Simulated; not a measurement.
# WH₅O₃F: molecular dynamics (part 1 of 3)

- system: WH₅O₃F
- method: RKS revPBE-D4/def2-SVP

It belongs to a series of runs on one base structure; here: dynamics from the highest image of the converged band.

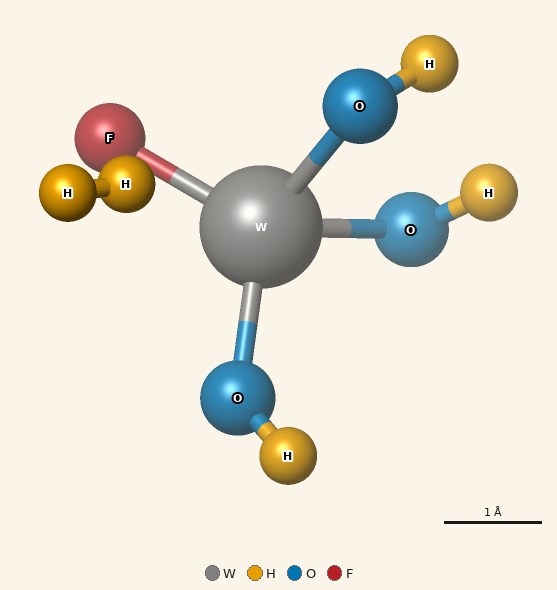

The input geometry (ball-and-stick view, seen at a tilt). Sticks mark near contacts. Bond lengths as drawn: F–W 1.87 Å, H–H 0.77 Å, H–O 0.97 to 1.01 Å and O–W 1.87 to 1.91 Å.

**The input**
```yaml
crystal:
  periodic: [false, false, false]
  atoms:
    - { symbol: W, position_ang: [-0.54367, -0.209352, -0.3515] }
    - { symbol: H, position_ang: [1.337448, 0.259796, 3.061965] }
    - { symbol: H, position_ang: [1.172571, 0.425541, 2.33102] }
    - { symbol: O, position_ang: [0.316894, 1.485815, -0.545183] }
    - { symbol: H, position_ang: [0.007337, 1.99145, -1.359312] }
    - { symbol: F, position_ang: [-1.86035, 0.083621, 0.941134] }
    - { symbol: O, position_ang: [0.387594, -1.818231, -0.177452] }
    - { symbol: H, position_ang: [1.279519, -2.097876, -0.452169] }
    - { symbol: O, position_ang: [-0.82237, -0.013325, -2.235285] }
    - { symbol: H, position_ang: [-0.230172, 0.68496, -2.648319] }
basis:
  gaussian: { orbitals: def2-SVP }
hamiltonian:
  xc: revpbe
  dispersion: d4
md:
  timestep: 0.5
  n_steps: 200
  ensemble: nve
  temperature: 300.0
  initial_velocities: maxwell_boltzmann
  seed: 8264
```

Hardware: 2 threads of AMD EPYC (Zen 3), 32 GiB of memory available, shared host.

Command:
```bash
dft run input.yaml --threads 2 --pin off --max-ram 3072MiB --backend cpu --events-out ev --progress --plain --runs-dir out
```

**The program's output**
```
Engine: dft, x86_64-unknown-linux-gnu
Functional definition: revPBE
  parameter kappa = 1.245
  parameter beta = 0.06672455060314922
  exchange = pbe_x(kappa = kappa, mu = beta*pi^2/3)
  correlation = pbe_c(beta = beta)
1174 factors; their error is unknown
mean field evaluation 1: about -10744.1041 eV, gradient 9.4e1 eV
mean field evaluation 2: about -10557.8616 eV, gradient 3.0e2 eV
mean field evaluation 4: about -10757.5359 eV, gradient 3.1e1 eV
mean field evaluation 8: about -10759.6932 eV, gradient 1.7e0 eV
mean field evaluation 16: about -10759.6402 eV, gradient 1.2e-2 eV
mean field -10759.64019045 eV, -395.4094838528 hartree, gradient 3.4e-5 eV, S^2 0.000000; 0 other end points of the search recorded, 0 dependent functions left out
the calculation of the forces begins
reference -10759.64027246 eV, -395.4094868667 hartree; 26, 26 occupied and 87, 87 virtual orbitals, 1174 factors
md step     0: t =     0.00 fs  T =   300.0 K  F+E_penalty+E_count = -10760.11174379 eV  E_kin = 0.310224 eV  conserved = -10759.80151979 eV  (37 SCF iters)
these checks for a lower state are left out or cut short: starts, cluster_reference, orbital_swaps, neighbouring_geometries, increment
1174 factors; their error is unknown
mean field evaluation 32: about -10759.6287 eV, gradient 2.5e-5 eV
mean field -10759.62873891 eV, -395.4090630166 hartree, gradient 2.5e-5 eV, S^2 0.000000; 0 other end points of the search recorded, 0 dependent functions left out
the calculation of the forces begins
reference -10759.62882093 eV, -395.4090660309 hartree; 26, 26 occupied and 87, 87 virtual orbitals, 1174 factors
md step     1: t =     0.50 fs  T =   289.2 K  F+E_penalty+E_count = -10760.10043255 eV  E_kin = 0.299086 eV  conserved = -10759.80134678 eV  (36 SCF iters, 11 dispersion substeps)
[... from here on the SCF iterations and repeated set-up lines of each step are left out, up to the last step ...]
md step     2: t =     1.00 fs  T =   261.2 K  F+E_penalty+E_count = -10760.07063794 eV  E_kin = 0.270072 eV  conserved = -10759.80056579 eV  (36 SCF iters, 11 dispersion substeps)
md step     3: t =     1.50 fs  T =   227.6 K  F+E_penalty+E_count = -10760.03487568 eV  E_kin = 0.235355 eV  conserved = -10759.79952069 eV  (36 SCF iters, 11 dispersion substeps)
md step     4: t =     2.00 fs  T =   203.6 K  F+E_penalty+E_count = -10760.00932281 eV  E_kin = 0.210512 eV  conserved = -10759.79881073 eV  (36 SCF iters, 11 dispersion substeps)
md step     5: t =     2.50 fs  T =   199.1 K  F+E_penalty+E_count = -10760.00481695 eV  E_kin = 0.205935 eV  conserved = -10759.79888167 eV  (36 SCF iters, 11 dispersion substeps)
md step     6: t =     3.00 fs  T =   213.4 K  F+E_penalty+E_count = -10760.02032491 eV  E_kin = 0.220667 eV  conserved = -10759.79965784 eV  (37 SCF iters, 11 dispersion substeps)
md step     7: t =     3.50 fs  T =   235.4 K  F+E_penalty+E_count = -10760.04402278 eV  E_kin = 0.243400 eV  conserved = -10759.80062322 eV  (37 SCF iters, 11 dispersion substeps)
md step     8: t =     4.00 fs  T =   251.1 K  F+E_penalty+E_count = -10760.06088113 eV  E_kin = 0.259638 eV  conserved = -10759.80124343 eV  (37 SCF iters, 11 dispersion substeps)
md step     9: t =     4.50 fs  T =   250.9 K  F+E_penalty+E_count = -10760.06078155 eV  E_kin = 0.259495 eV  conserved = -10759.80128653 eV  (36 SCF iters, 11 dispersion substeps)
md step    10: t =     5.00 fs  T =   233.5 K  F+E_penalty+E_count = -10760.04233505 eV  E_kin = 0.241490 eV  conserved = -10759.80084460 eV  (36 SCF iters, 11 dispersion substeps)
md step    11: t =     5.50 fs  T =   204.6 K  F+E_penalty+E_count = -10760.01176158 eV  E_kin = 0.211575 eV  conserved = -10759.80018690 eV  (36 SCF iters, 11 dispersion substeps)
md step    12: t =     6.00 fs  T =   173.4 K  F+E_penalty+E_count = -10759.97886962 eV  E_kin = 0.179266 eV  conserved = -10759.79960339 eV  (37 SCF iters, 11 dispersion substeps)
md step    13: t =     6.50 fs  T =   148.2 K  F+E_penalty+E_count = -10759.95257015 eV  E_kin = 0.153282 eV  conserved = -10759.79928864 eV  (37 SCF iters, 11 dispersion substeps)
md step    14: t =     7.00 fs  T =   133.9 K  F+E_penalty+E_count = -10759.93777400 eV  E_kin = 0.138482 eV  conserved = -10759.79929212 eV  (36 SCF iters, 11 dispersion substeps)
md step    15: t =     7.50 fs  T =   130.5 K  F+E_penalty+E_count = -10759.93451209 eV  E_kin = 0.134968 eV  conserved = -10759.79954378 eV  (36 SCF iters, 11 dispersion substeps)
md step    16: t =     8.00 fs  T =   134.5 K  F+E_penalty+E_count = -10759.93895233 eV  E_kin = 0.139033 eV  conserved = -10759.79991890 eV  (36 SCF iters, 11 dispersion substeps)
md step    17: t =     8.50 fs  T =   140.3 K  F+E_penalty+E_count = -10759.94536231 eV  E_kin = 0.145081 eV  conserved = -10759.80028083 eV  (36 SCF iters, 11 dispersion substeps)
md step    18: t =     9.00 fs  T =   143.0 K  F+E_penalty+E_count = -10759.94832307 eV  E_kin = 0.147831 eV  conserved = -10759.80049166 eV  (36 SCF iters, 11 dispersion substeps)
md step    19: t =     9.50 fs  T =   139.7 K  F+E_penalty+E_count = -10759.94488824 eV  E_kin = 0.144438 eV  conserved = -10759.80045027 eV  (36 SCF iters, 11 dispersion substeps)
md step    20: t =    10.00 fs  T =   131.4 K  F+E_penalty+E_count = -10759.93602782 eV  E_kin = 0.135842 eV  conserved = -10759.80018554 eV  (36 SCF iters, 11 dispersion substeps)
md step    21: t =    10.50 fs  T =   122.0 K  F+E_penalty+E_count = -10759.92604299 eV  E_kin = 0.126135 eV  conserved = -10759.79990809 eV  (36 SCF iters, 11 dispersion substeps)
md step    22: t =    11.00 fs  T =   115.6 K  F+E_penalty+E_count = -10759.91936236 eV  E_kin = 0.119488 eV  conserved = -10759.79987398 eV  (37 SCF iters, 11 dispersion substeps)
md step    23: t =    11.50 fs  T =   112.8 K  F+E_penalty+E_count = -10759.91680909 eV  E_kin = 0.116693 eV  conserved = -10759.80011648 eV  (38 SCF iters, 11 dispersion substeps)
md step    24: t =    12.00 fs  T =   111.0 K  F+E_penalty+E_count = -10759.91511049 eV  E_kin = 0.114736 eV  conserved = -10759.80037440 eV  (38 SCF iters, 11 dispersion substeps)
md step    25: t =    12.50 fs  T =   106.6 K  F+E_penalty+E_count = -10759.91059418 eV  E_kin = 0.110228 eV  conserved = -10759.80036627 eV  (38 SCF iters, 11 dispersion substeps)
md step    26: t =    13.00 fs  T =    99.8 K  F+E_penalty+E_count = -10759.90325492 eV  E_kin = 0.103170 eV  conserved = -10759.80008520 eV  (38 SCF iters, 11 dispersion substeps)
md step    27: t =    13.50 fs  T =    94.0 K  F+E_penalty+E_count = -10759.89698804 eV  E_kin = 0.097213 eV  conserved = -10759.79977529 eV  (38 SCF iters, 11 dispersion substeps)
md step    28: t =    14.00 fs  T =    93.3 K  F+E_penalty+E_count = -10759.89617474 eV  E_kin = 0.096506 eV  conserved = -10759.79966828 eV  (38 SCF iters, 11 dispersion substeps)
md step    29: t =    14.50 fs  T =    99.1 K  F+E_penalty+E_count = -10759.90228881 eV  E_kin = 0.102494 eV  conserved = -10759.79979436 eV  (38 SCF iters, 11 dispersion substeps)
md step    30: t =    15.00 fs  T =   109.6 K  F+E_penalty+E_count = -10759.91331217 eV  E_kin = 0.113293 eV  conserved = -10759.80001964 eV  (38 SCF iters, 11 dispersion substeps)
md step    31: t =    15.50 fs  T =   121.3 K  F+E_penalty+E_count = -10759.92559745 eV  E_kin = 0.125397 eV  conserved = -10759.80020014 eV  (37 SCF iters, 11 dispersion substeps)
md step    32: t =    16.00 fs  T =   131.3 K  F+E_penalty+E_count = -10759.93602703 eV  E_kin = 0.135742 eV  conserved = -10759.80028513 eV  (37 SCF iters, 11 dispersion substeps)
md step    33: t =    16.50 fs  T =   137.9 K  F+E_penalty+E_count = -10759.94289535 eV  E_kin = 0.142584 eV  conserved = -10759.80031128 eV  (36 SCF iters, 11 dispersion substeps)
md step    34: t =    17.00 fs  T =   140.4 K  F+E_penalty+E_count = -10759.94551554 eV  E_kin = 0.145189 eV  conserved = -10759.80032647 eV  (37 SCF iters, 11 dispersion substeps)
md step    35: t =    17.50 fs  T =   138.6 K  F+E_penalty+E_count = -10759.94361931 eV  E_kin = 0.143303 eV  conserved = -10759.80031621 eV  (36 SCF iters, 11 dispersion substeps)
md step    36: t =    18.00 fs  T =   132.9 K  F+E_penalty+E_count = -10759.93760658 eV  E_kin = 0.137408 eV  conserved = -10759.80019897 eV  (38 SCF iters, 11 dispersion substeps)
md step    37: t =    18.50 fs  T =   125.5 K  F+E_penalty+E_count = -10759.92971213 eV  E_kin = 0.129805 eV  conserved = -10759.79990713 eV  (38 SCF iters, 11 dispersion substeps)
md step    38: t =    19.00 fs  T =   121.2 K  F+E_penalty+E_count = -10759.92480616 eV  E_kin = 0.125286 eV  conserved = -10759.79952020 eV  (38 SCF iters, 11 dispersion substeps)
md step    39: t =    19.50 fs  T =   125.4 K  F+E_penalty+E_count = -10759.92896482 eV  E_kin = 0.129672 eV  conserved = -10759.79929273 eV  (38 SCF iters, 11 dispersion substeps)
md step    40: t =    20.00 fs  T =   141.3 K  F+E_penalty+E_count = -10759.94559232 eV  E_kin = 0.146125 eV  conserved = -10759.79946781 eV  (37 SCF iters, 11 dispersion substeps)
md step    41: t =    20.50 fs  T =   166.2 K  F+E_penalty+E_count = -10759.97192929 eV  E_kin = 0.171912 eV  conserved = -10759.80001760 eV  (37 SCF iters, 11 dispersion substeps)
md step    42: t =    21.00 fs  T =   192.4 K  F+E_penalty+E_count = -10759.99955305 eV  E_kin = 0.198916 eV  conserved = -10759.80063713 eV  (37 SCF iters, 11 dispersion substeps)
md step    43: t =    21.50 fs  T =   210.7 K  F+E_penalty+E_count = -10760.01888945 eV  E_kin = 0.217876 eV  conserved = -10759.80101375 eV  (36 SCF iters, 11 dispersion substeps)
md step    44: t =    22.00 fs  T =   215.6 K  F+E_penalty+E_count = -10760.02397922 eV  E_kin = 0.222950 eV  conserved = -10759.80102925 eV  (36 SCF iters, 11 dispersion substeps)
md step    45: t =    22.50 fs  T =   206.7 K  F+E_penalty+E_count = -10760.01448660 eV  E_kin = 0.213758 eV  conserved = -10759.80072816 eV  (35 SCF iters, 11 dispersion substeps)
md step    46: t =    23.00 fs  T =   188.5 K  F+E_penalty+E_count = -10759.99516899 eV  E_kin = 0.194957 eV  conserved = -10759.80021222 eV  (36 SCF iters, 11 dispersion substeps)
md step    47: t =    23.50 fs  T =   168.8 K  F+E_penalty+E_count = -10759.97421568 eV  E_kin = 0.174584 eV  conserved = -10759.79963133 eV  (36 SCF iters, 11 dispersion substeps)
md step    48: t =    24.00 fs  T =   156.2 K  F+E_penalty+E_count = -10759.96074520 eV  E_kin = 0.161541 eV  conserved = -10759.79920460 eV  (36 SCF iters, 11 dispersion substeps)
md step    49: t =    24.50 fs  T =   156.9 K  F+E_penalty+E_count = -10759.96135813 eV  E_kin = 0.162214 eV  conserved = -10759.79914441 eV  (36 SCF iters, 11 dispersion substeps)
md step    50: t =    25.00 fs  T =   171.6 K  F+E_penalty+E_count = -10759.97693910 eV  E_kin = 0.177429 eV  conserved = -10759.79951047 eV  (36 SCF iters, 11 dispersion substeps)
md step    51: t =    25.50 fs  T =   195.0 K  F+E_penalty+E_count = -10760.00177818 eV  E_kin = 0.201623 eV  conserved = -10759.80015554 eV  (36 SCF iters, 11 dispersion substeps)
md step    52: t =    26.00 fs  T =   217.6 K  F+E_penalty+E_count = -10760.02582396 eV  E_kin = 0.225013 eV  conserved = -10759.80081115 eV  (37 SCF iters, 11 dispersion substeps)
md step    53: t =    26.50 fs  T =   229.8 K  F+E_penalty+E_count = -10760.03886039 eV  E_kin = 0.237648 eV  conserved = -10759.80121209 eV  (37 SCF iters, 11 dispersion substeps)
md step    54: t =    27.00 fs  T =   225.8 K  F+E_penalty+E_count = -10760.03469849 eV  E_kin = 0.233520 eV  conserved = -10759.80117898 eV  (37 SCF iters, 11 dispersion substeps)
md step    55: t =    27.50 fs  T =   206.3 K  F+E_penalty+E_count = -10760.01396825 eV  E_kin = 0.213282 eV  conserved = -10759.80068604 eV  (37 SCF iters, 11 dispersion substeps)
md step    56: t =    28.00 fs  T =   178.4 K  F+E_penalty+E_count = -10759.98437996 eV  E_kin = 0.184447 eV  conserved = -10759.79993303 eV  (34 SCF iters, 11 dispersion substeps)
md step    57: t =    28.50 fs  T =   153.0 K  F+E_penalty+E_count = -10759.95753552 eV  E_kin = 0.158234 eV  conserved = -10759.79930195 eV  (36 SCF iters, 11 dispersion substeps)
md step    58: t =    29.00 fs  T =   139.3 K  F+E_penalty+E_count = -10759.94312055 eV  E_kin = 0.143998 eV  conserved = -10759.79912265 eV  (36 SCF iters, 11 dispersion substeps)
md step    59: t =    29.50 fs  T =   139.8 K  F+E_penalty+E_count = -10759.94395552 eV  E_kin = 0.144527 eV  conserved = -10759.79942837 eV  (36 SCF iters, 11 dispersion substeps)
md step    60: t =    30.00 fs  T =   150.3 K  F+E_penalty+E_count = -10759.95541006 eV  E_kin = 0.155443 eV  conserved = -10759.79996698 eV  (35 SCF iters, 11 dispersion substeps)
md step    61: t =    30.50 fs  T =   163.1 K  F+E_penalty+E_count = -10759.96907416 eV  E_kin = 0.168640 eV  conserved = -10759.80043389 eV  (38 SCF iters, 11 dispersion substeps)
md step    62: t =    31.00 fs  T =   170.9 K  F+E_penalty+E_count = -10759.97741510 eV  E_kin = 0.176754 eV  conserved = -10759.80066087 eV  (36 SCF iters, 11 dispersion substeps)
md step    63: t =    31.50 fs  T =   170.1 K  F+E_penalty+E_count = -10759.97655333 eV  E_kin = 0.175910 eV  conserved = -10759.80064323 eV  (36 SCF iters, 11 dispersion substeps)
md step    64: t =    32.00 fs  T =   160.6 K  F+E_penalty+E_count = -10759.96654877 eV  E_kin = 0.166079 eV  conserved = -10759.80046945 eV  (35 SCF iters, 11 dispersion substeps)
md step    65: t =    32.50 fs  T =   145.0 K  F+E_penalty+E_count = -10759.95016175 eV  E_kin = 0.149929 eV  conserved = -10759.80023240 eV  (36 SCF iters, 11 dispersion substeps)
md step    66: t =    33.00 fs  T =   127.1 K  F+E_penalty+E_count = -10759.93139859 eV  E_kin = 0.131419 eV  conserved = -10759.79997950 eV  (36 SCF iters, 11 dispersion substeps)
md step    67: t =    33.50 fs  T =   111.1 K  F+E_penalty+E_count = -10759.91461153 eV  E_kin = 0.114878 eV  conserved = -10759.79973339 eV  (36 SCF iters, 11 dispersion substeps)
md step    68: t =    34.00 fs  T =   100.9 K  F+E_penalty+E_count = -10759.90394196 eV  E_kin = 0.104385 eV  conserved = -10759.79955647 eV  (36 SCF iters, 11 dispersion substeps)
md step    69: t =    34.50 fs  T =    99.3 K  F+E_penalty+E_count = -10759.90223560 eV  E_kin = 0.102658 eV  conserved = -10759.79957802 eV  (36 SCF iters, 11 dispersion substeps)
md step    70: t =    35.00 fs  T =   105.6 K  F+E_penalty+E_count = -10759.90913840 eV  E_kin = 0.109245 eV  conserved = -10759.79989388 eV  (36 SCF iters, 11 dispersion substeps)
md step    71: t =    35.50 fs  T =   115.5 K  F+E_penalty+E_count = -10759.91987518 eV  E_kin = 0.119479 eV  conserved = -10759.80039589 eV  (36 SCF iters, 11 dispersion substeps)
md step    72: t =    36.00 fs  T =   122.1 K  F+E_penalty+E_count = -10759.92704861 eV  E_kin = 0.126292 eV  conserved = -10759.80075628 eV  (36 SCF iters, 11 dispersion substeps)
md step    73: t =    36.50 fs  T =   120.7 K  F+E_penalty+E_count = -10759.92547775 eV  E_kin = 0.124793 eV  conserved = -10759.80068426 eV  (35 SCF iters, 11 dispersion substeps)
md step    74: t =    37.00 fs  T =   112.2 K  F+E_penalty+E_count = -10759.91630388 eV  E_kin = 0.116068 eV  conserved = -10759.80023602 eV  (36 SCF iters, 11 dispersion substeps)
md step    75: t =    37.50 fs  T =   102.8 K  F+E_penalty+E_count = -10759.90605572 eV  E_kin = 0.106253 eV  conserved = -10759.79980299 eV  (36 SCF iters, 11 dispersion substeps)
md step    76: t =    38.00 fs  T =    97.9 K  F+E_penalty+E_count = -10759.90096141 eV  E_kin = 0.101225 eV  conserved = -10759.79973638 eV  (36 SCF iters, 11 dispersion substeps)
md step    77: t =    38.50 fs  T =    98.5 K  F+E_penalty+E_count = -10759.90187711 eV  E_kin = 0.101864 eV  conserved = -10759.80001296 eV  (36 SCF iters, 11 dispersion substeps)
md step    78: t =    39.00 fs  T =   100.8 K  F+E_penalty+E_count = -10759.90455174 eV  E_kin = 0.104233 eV  conserved = -10759.80031845 eV  (37 SCF iters, 11 dispersion substeps)
md step    79: t =    39.50 fs  T =   100.4 K  F+E_penalty+E_count = -10759.90417299 eV  E_kin = 0.103791 eV  conserved = -10759.80038220 eV  (36 SCF iters, 11 dispersion substeps)
md step    80: t =    40.00 fs  T =    96.0 K  F+E_penalty+E_count = -10759.89945209 eV  E_kin = 0.099279 eV  conserved = -10759.80017307 eV  (36 SCF iters, 11 dispersion substeps)
md step    81: t =    40.50 fs  T =    90.3 K  F+E_penalty+E_count = -10759.89326949 eV  E_kin = 0.093427 eV  conserved = -10759.79984277 eV  (36 SCF iters, 11 dispersion substeps)
md step    82: t =    41.00 fs  T =    87.9 K  F+E_penalty+E_count = -10759.89048655 eV  E_kin = 0.090905 eV  conserved = -10759.79958153 eV  (36 SCF iters, 11 dispersion substeps)
md step    83: t =    41.50 fs  T =    92.4 K  F+E_penalty+E_count = -10759.89502765 eV  E_kin = 0.095504 eV  conserved = -10759.79952330 eV  (38 SCF iters, 11 dispersion substeps)
md step    84: t =    42.00 fs  T =   104.5 K  F+E_penalty+E_count = -10759.90777353 eV  E_kin = 0.108060 eV  conserved = -10759.79971344 eV  (36 SCF iters, 11 dispersion substeps)
md step    85: t =    42.50 fs  T =   121.6 K  F+E_penalty+E_count = -10759.92584592 eV  E_kin = 0.125744 eV  conserved = -10759.80010237 eV  (36 SCF iters, 11 dispersion substeps)
```

The revPBE-D4/def2-SVP dynamics run behind this (10 atoms in its input) took 6.9 min (wall time) on 2 threads of AMD EPYC 7R43 (Zen 3). The machine was shared, so the time is rough. The program was a development build.
